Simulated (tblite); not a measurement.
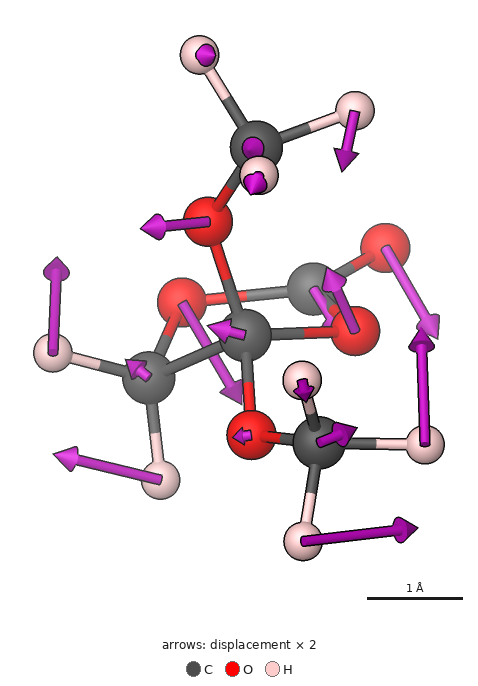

A relaxation of C5H8O5. The starting structure is drawn; purple arrows show the displacements, 2 times their true length. The two geometries are superimposed by the best rigid fit.

The picture is a ball-and-stick view, seen from a free direction.

Method: tblite, GFN2-xTB geometry optimisation, gas phase. 

> Describe the change and its energy.

An H atom moves most after the best rigid fit: 0.73 Å. Largest moves by element: H 0.73 Å, O 0.64 Å, C 0.35 Å. Some distances before and after: C–O 1.327 → 1.426 Å, C–O 1.247 → 1.182 Å, C–O 1.317 → 1.380 Å, C–O 1.392 → 1.337 Å. Bond angles that change, for instance: O–C–H 121.9° → 111.2°, C–O–C 129.0° → 119.0°, H–C–H 101.4° → 109.7°. Groups turn about C–C by about 40°, C–O by about 35°, C–O by about 35°. After 104 geometry steps the energy has fallen by 1.548 eV.
